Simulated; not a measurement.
# Layer-resolved density of states of Rh(311)

The density of states of Rh(311), projected onto the atoms of each layer (PBE, 24 × 14 k-points in the plane). Symbols along the top name the layers, the dashed line is the Fermi level. The brightest or darkest 1 % of values share one colour.

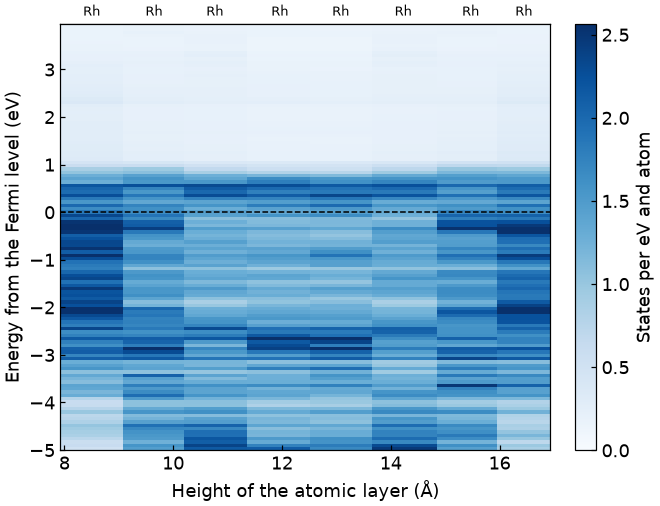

Within 1 eV of the Fermi level the lowest layer holds 1.99 states per eV and atom, the topmost 1.87 and the middle one 1.43.

Values given without a source come from calculations.

Cost of the run (SCF and DOS, PBE, Rh, 8 atoms, k-mesh 24×14×1, cutoff 420 eV): 4 min of wall time on 4 threads of Arm Neoverse V1, shared host.
